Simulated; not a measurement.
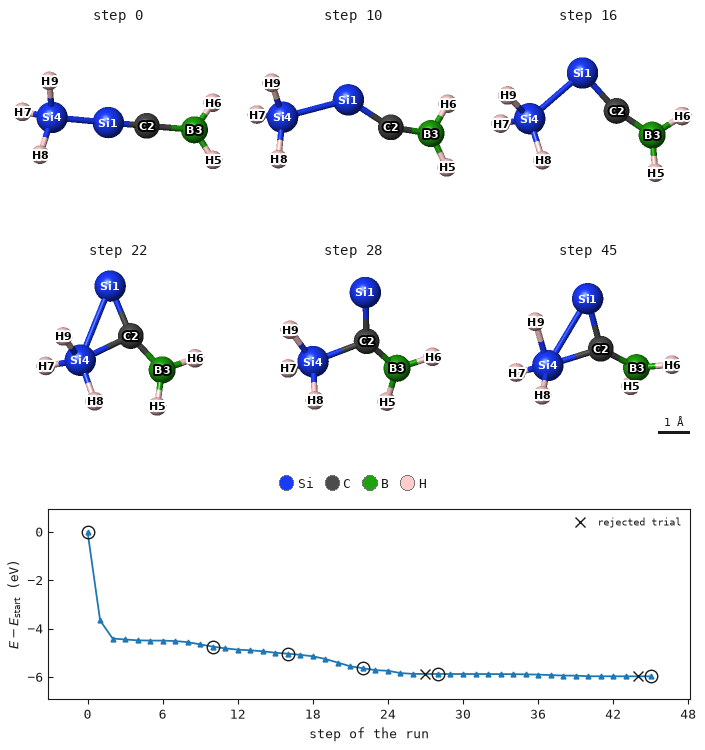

Frames of a relaxation of CH5BSi2, marked on the history of the run. A ball-and-stick model, seen at a tilt.

It is one of the separated reactants of a reaction.

These are results of an electronic-structure code, RKS PBE-D4/def2-SVP, not measurements.

Input
```yaml
crystal:
  periodic: [false, false, false]
  atoms:
    - {symbol: Si, position_ang: [-0.258901, -0.142840, 0.046695]}
    - {symbol: C, position_ang: [0.948962, 0.447452, -0.118401]}
    - {symbol: B, position_ang: [2.444647, 1.179756, -0.322915]}
    - {symbol: Si, position_ang: [-2.028748, -0.985254, 0.272739]}
    - {symbol: H, position_ang: [3.425262, 0.611709, -0.518409]}
    - {symbol: H, position_ang: [2.622767, 2.315274, -0.285900]}
    - {symbol: H, position_ang: [-2.841654, -0.742547, -0.949541]}
    - {symbol: H, position_ang: [-1.911069, -2.452559, 0.481320]}
    - {symbol: H, position_ang: [-2.735942, -0.394884, 1.440185]}
basis:
  gaussian: {orbitals: def2-SVP}
hamiltonian: {xc: pbe, dispersion: d4}
relax: {f_tol: 0.03, max_steps: 250}
```

Launched with:
```bash
dft run in.yaml --threads 2 --pin off --events-out ev --progress --plain --max-ram 4352MiB
```

> Describe the path.

The energy falls by 5.972 eV in 43 accepted moves (45 points after the start). Largest force component: 26 eV/Å at the start, 0.026 eV/Å at the end. The line search rejected the trial steps at points 27, 44 of the run. The largest move after the best rigid fit is that of Si1, 2.00 Å. Largest moves by element: Si 2.00 Å, H 1.86 Å, B 0.96 Å, C 0.78 Å. Near-neighbour distances that change, for instance: C2–Si4 3.328 → 1.833 Å, Si1–H9 2.853 → 1.900 Å, Si1–Si4 1.973 → 2.532 Å, Si1–C2 1.354 → 1.778 Å. New bonds form, among them: C2–Si4 (3.33 → 1.83 Å). Bond angles that change, for instance: C2–Si1–Si4 179.3° → 46.4°, Si1–Si4–H9 110.3° → 48.6°, Si1–C2–B3 180.0° → 135.7°. From step 0 to 10: Si1 moves most (0.76 Å), energy −4.743 eV. From step 10 to 16: H8 moves most (0.98 Å), energy −0.292 eV. From step 16 to 22: H5 moves most (1.03 Å), energy −0.599 eV. From step 22 to 28: H8 moves most (0.74 Å), energy −0.239 eV. From step 28 to 45: H5 moves most (0.86 Å), energy −0.099 eV.

Run time: the run behind this (9 atoms in its input) took 58 s of wall time on 2 threads of Arm Neoverse V2. The host was shared, and the program was a development build.
